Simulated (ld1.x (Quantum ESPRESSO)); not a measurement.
**Tm: pseudopotential generation**

System: thulium (Tm, Z = 69), core [Kr] 4d10, reference valence 4f13 5s2 5p6 5d0 6s2 6p0, valence charge 23.
Method: RRKJ potential, PBE, scalar-relativistic, made with ld1.x (Quantum ESPRESSO) 7.5.

Input file:
```
 &input
   title='Tm', zed=69., rel=1, dft='PBE', iswitch=3,
   config='[Xe] 4f13 5d0 6s2 6p0',
   nld=4, rlderiv=2.50, eminld=-6.0, emaxld=5.0, deld=0.02
 /
 &inputp
   pseudotype=2, tm=.false., lloc=-2, rcloc=1.55,
   nlcc=.true., new_core_ps=.true., rcore=0.55,
   file_pseudopw='Tm.UPF', file_wfcaegen='ae.wfc', file_wfcncgen='nc.wfc', file_beta='beta', file_chi='chi'
 /
4
5S  1  0   2.00   0.00  1.40  1.40  0.0
5P  2  1   6.00   0.00  1.60  1.60  0.0
5D  3  2   0.00   0.00  2.30  2.30  0.0
4F  4  3  13.00   0.00  0.85  0.85  0.0
 &test
   configts(1)='4f13 5s2 5p6 5d0 6s2 6p0'
 /
```

Command:
```bash
ld1.x < Tm.in > Tm.out
```

Output:
```
     Program LD1 v.7.5
     --------------------------- All-electron run ----------------------------

     Tm
     scalar relativistic calculation

     atomic number is 69.00
     dft =PBE   lsd =0 sic =0 latt =0  beta=0.20 tr2=1.0E-14
     Exchange-correlation= PBE
                           (   1   4   3   4   0   0   0)
     mesh =1269 r(mesh) = 101.07810 a.u. xmin = -7.00 dx = 0.01250
     1 Ry =  13.60569312 eV, c = 137.03599908

     n l     nl                  e(Ry)          e(Ha)          e(eV)
     1 0     1S 1( 2.00)     -4357.8710     -2178.9355    -59291.8555
     2 0     2S 1( 2.00)      -735.2324      -367.6162    -10003.3462
     2 1     2P 1( 6.00)      -649.0993      -324.5496     -8831.4458
     3 0     3S 1( 2.00)      -165.2394       -82.6197     -2248.1968
     3 1     3P 1( 6.00)      -139.1623       -69.5812     -1893.3997
     4 0     4S 1( 2.00)       -32.5497       -16.2749      -442.8614
     4 1     4P 1( 6.00)       -23.9831       -11.9915      -326.3060
     3 2     3D 1(10.00)      -106.9927       -53.4964     -1455.7104
     5 0     5S 1( 2.00)        -3.9229        -1.9615       -53.3744
     5 1     5P 1( 6.00)        -1.9771        -0.9886       -26.9003
     4 2     4D 1(10.00)       -12.6128        -6.3064      -171.6056
     4 3     4F 1(13.00)        -0.2272        -0.1136        -3.0906
     5 2     5D 1( 0.00)        -0.0579        -0.0290        -0.7884
     6 0     6S 1( 2.00)        -0.2847        -0.1424        -3.8741
     6 1     6P 1( 0.00)        -0.0823        -0.0411        -1.1196

     final scf error:  8.8E-15 reached in  29 iterations

     Etot =  -27134.947358 Ry,  -13567.473679 Ha, -369189.766667 eV

     Ekin =   29498.065845 Ry,   14749.032923 Ha,  401341.631609 eV
     Encl =  -66698.679213 Ry,  -33349.339606 Ha, -907481.761078 eV
     Eh   =   10635.946522 Ry,    5317.973261 Ha,  144709.424448 eV
     Exc  =    -570.280512 Ry,    -285.140256 Ha,   -7759.061647 eV

     normalization and overlap integrals

     s(1S/1S) =  1.000000  <r> =   0.0200  <r2> =    0.0005  r(max) =   0.0126
     s(2S/2S) =  1.000000  <r> =   0.0849  <r2> =    0.0085  r(max) =   0.0718
     s(2P/2P) =  1.000000  <r> =   0.0754  <r2> =    0.0069  r(max) =   0.0588
     s(3S/3S) =  1.000000  <r> =   0.2209  <r2> =    0.0558  r(max) =   0.2026
     s(3P/3P) =  1.000000  <r> =   0.2203  <r2> =    0.0562  r(max) =   0.2001
     s(4S/4S) =  1.000000  <r> =   0.4978  <r2> =    0.2798  r(max) =   0.4623
     s(4P/4P) =  1.000000  <r> =   0.5284  <r2> =    0.3178  r(max) =   0.4860
     s(3D/3D) =  1.000000  <r> =   0.1999  <r2> =    0.0469  r(max) =   0.1638
     s(5S/5S) =  1.000000  <r> =   1.2303  <r2> =    1.7071  r(max) =   1.0952
     s(5P/5P) =  1.000000  <r> =   1.4735  <r2> =    2.4818  r(max) =   1.2566
     s(4D/4D) =  1.000000  <r> =   0.5716  <r2> =    0.3795  r(max) =   0.4983
     s(4F/4F) =  1.000001  <r> =   0.8112  <r2> =    0.9293  r(max) =   0.4983
     s(5D/5D) =  1.000000  <r> =   3.7898  <r2> =   19.1453  r(max) =   2.1242
     s(6S/6S) =  1.000000  <r> =   3.9716  <r2> =   18.0393  r(max) =   3.3314
     s(6P/6P) =  1.000000  <r> =   5.8760  <r2> =   40.1292  r(max) =   4.6688

     ------------------------ End of All-electron run ------------------------

     --------------------- Generating NC pseudopotential ---------------------

      Generating local potential from pseudized AE potential:
      Matching radius rcloc =   1.5500
      Enforcing V''(0)=0 (lloc=-2)

      Local pseudo, rcloc= 1.554 Estimated cut-off energy=    13.18 Ry

      Computing core charge for nlcc:

       r > 0.55 : true rho core
      Core charge pseudized with two Bessel functions
      Integrated core pseudo-charge :  26.02

      Wfc   5S  rcut= 1.406  Estimated cut-off energy=       65.10 Ry
     l=   0 Node at 0.40795170
      This function has    1 nodes for 0 < r <    1.406

 %%%%%%%%%%%%%%%%%%%%%%%%%%%%%%%%%%%%%%%%%%%%%%%%%%%%%%%%%%%%%%%%%%%%%%%%%%%%%%
     Error in routine compute_phi (1):
     phi has nodes before r_c
 %%%%%%%%%%%%%%%%%%%%%%%%%%%%%%%%%%%%%%%%%%%%%%%%%%%%%%%%%%%%%%%%%%%%%%%%%%%%%%

     stopping ...
```

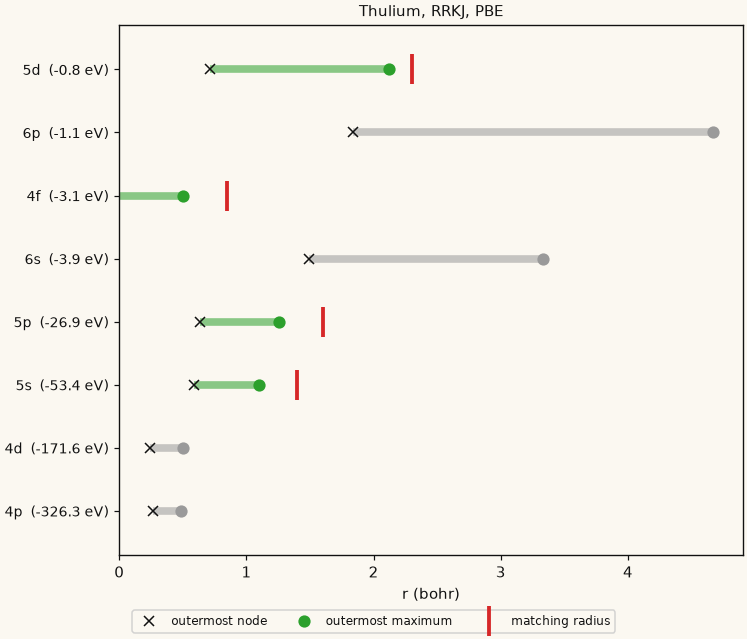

Outer shells of the all-electron reference atom: each bar runs from the outermost node (or the nucleus) to the outermost maximum of u(r); the tick is the radius chosen for the pseudo-wave. Shells without a tick have no pseudo-wave of their own. Levels, nodes and maxima are from ld1.x, scalar-relativistic.

- Radii against the shells: 5s: 1.40 bohr, outside the maximum; 5p: 1.60 bohr, outside the maximum; 4f: 0.85 bohr, outside the maximum; 5d: 2.30 bohr, outside the maximum.

What the run reported:

- outcome: ended with an error
- hardware: 1 CPU thread, shared host

What went wrong:

The generator stopped with the message “compute_phi: phi has nodes before r_c”. In words: the RRKJ expansion in Bessel functions gave a pseudo-wave with a node inside its radius.

Run time: the run behind this lasted 0.17 s of wall time on one thread (processor not recorded).
